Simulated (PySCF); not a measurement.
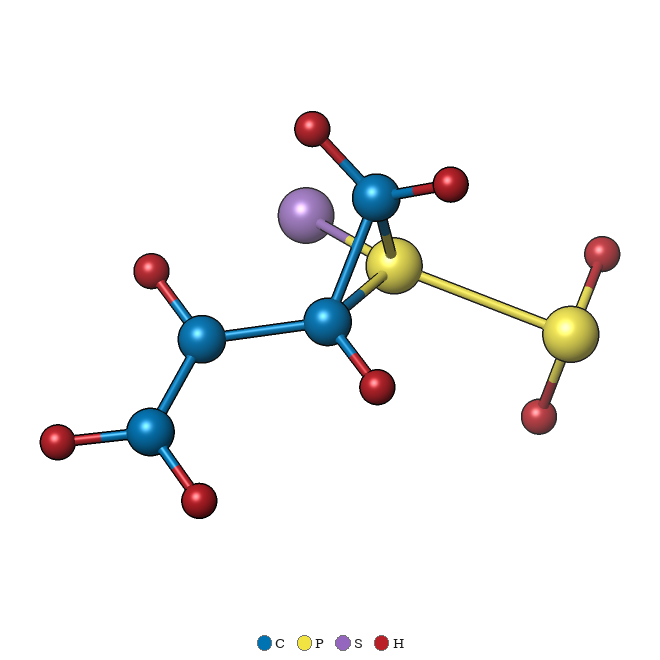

A ball-and-stick model of a molecule.

The geometry was computed by an optimisation with GFN2-xTB. No frequency run is at hand to confirm it as a minimum.

Identify the structure.

The molecule is C4H8P2S. SMILES: `C=C[C@@H]1C[P@]1(P)=S`. Independent rings (smallest set): 1 of 3 members. Among its groups: alkene. This geometry has C1 symmetry. Coordination, clear cases only: 2 C trigonal planar; 1 P trigonal pyramidal.

More results for the same structure follow; atom numbers are the same in all pictures, views and colours differ.

**Spin–spin coupling**

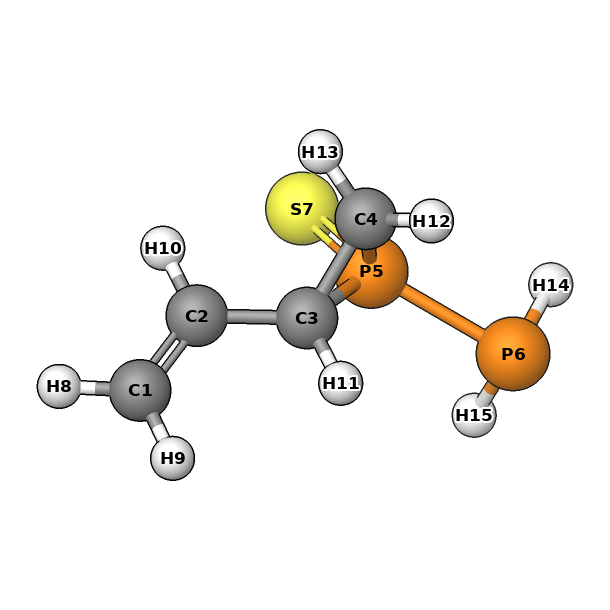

No frequency run is at hand to confirm it as a minimum. Method: B3LYP/pcJ-1 indirect spin-spin coupling, non-relativistic, gas phase (PySCF 2.14.0). Isotopes: 13C, 1H, 31P, 33S.

Give the spin–spin coupling constants of these pairs, with the number of bonds between them: P5/P6, P5/S7, P6/H15, C4/P6, P5/H14, P5/H12, C2/P6, P6/H11, P6/H13.

```json
{"pair": "P5, P6", "bonds apart": "1", "J (Hz)": "−307.9"}
{"pair": "P5, S7", "bonds apart": "1", "J (Hz)": "−219.2"}
{"pair": "P6, H15", "bonds apart": "1", "J (Hz)": "198.5"}
{"pair": "C4, P6", "bonds apart": "2", "J (Hz)": "12.2"}
{"pair": "P5, H14", "bonds apart": "2", "J (Hz)": "−8.7"}
{"pair": "P5, H12", "bonds apart": "2", "J (Hz)": "−4.8"}
{"pair": "C2, P6", "bonds apart": "3", "J (Hz)": "−0.9"}
{"pair": "P6, H11", "bonds apart": "3", "J (Hz)": "7.4"}
{"pair": "P6, H13", "bonds apart": "3", "J (Hz)": "6.0"}
```

**Dipole moment**

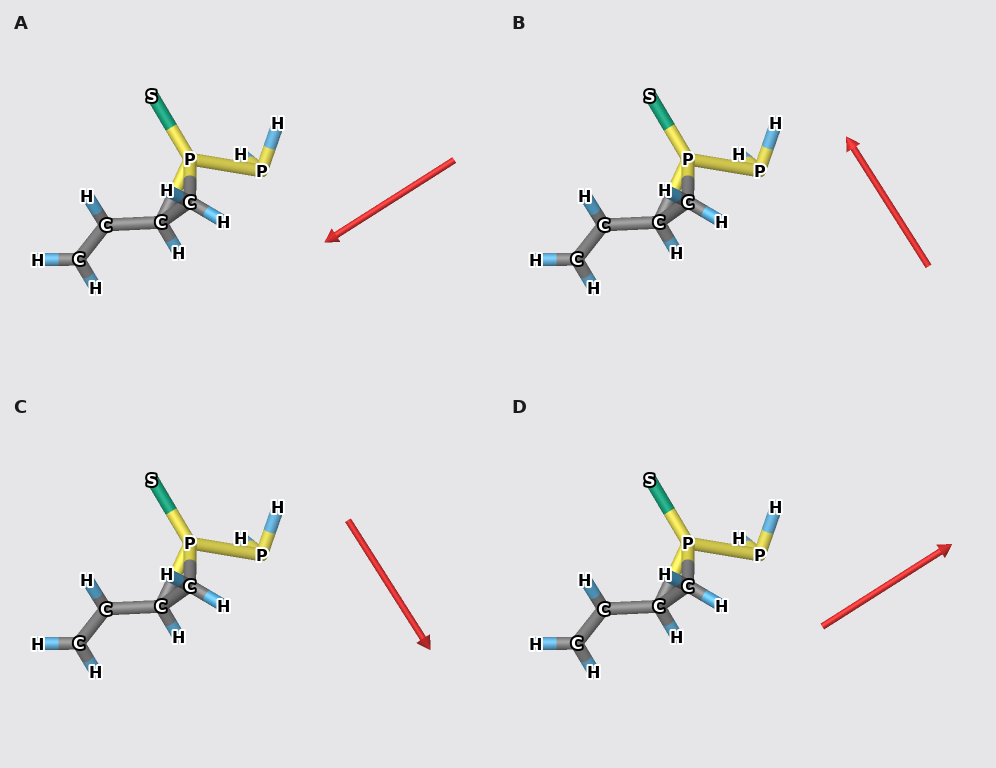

The same molecule four times, each with an arrow. No frequency run is at hand to confirm it as a minimum. Method: B3LYP/pcJ-1, gas phase (PySCF 2.14.0).

Which arrow points along the dipole moment, from the negative to the positive end?

Answer. C. The dipole moment is 3.49 D.

**Quadrupole coupling**

No frequency run is at hand to confirm it as a minimum. Electric field gradients from the ground-state density, B3LYP/pcJ-1 (PySCF 2.14.0), non-relativistic apart from any core potentials.

Give the largest field-gradient component, the quadrupole coupling constant and the asymmetry for 33S at S7 (Q = −67.81 mb), 2H at H8 (Q = 2.86 mb), 2H at H9 (Q = 2.86 mb), 2H at H10 (Q = 2.86 mb), 2H at H11 (Q = 2.86 mb).

```
atom  V_zz (a.u.)  e²qQ/h (MHz)     η
  S7        2.609         −41.6  0.07
  H8        0.328         0.221  0.06
  H9        0.324         0.218  0.07
 H10        0.305         0.205  0.09
 H11        0.303         0.203  0.09
```

The geometry is semi-empirical. Around P such bond lengths and angles can be off by a tenth of an ångström or more and by several degrees, and values that hang on the shape move with them.

The B3LYP/pcJ-1 indirect spin-spin coupling run behind this (15 atoms in its input) took 3.9 min of wall time on one thread (processor not recorded).
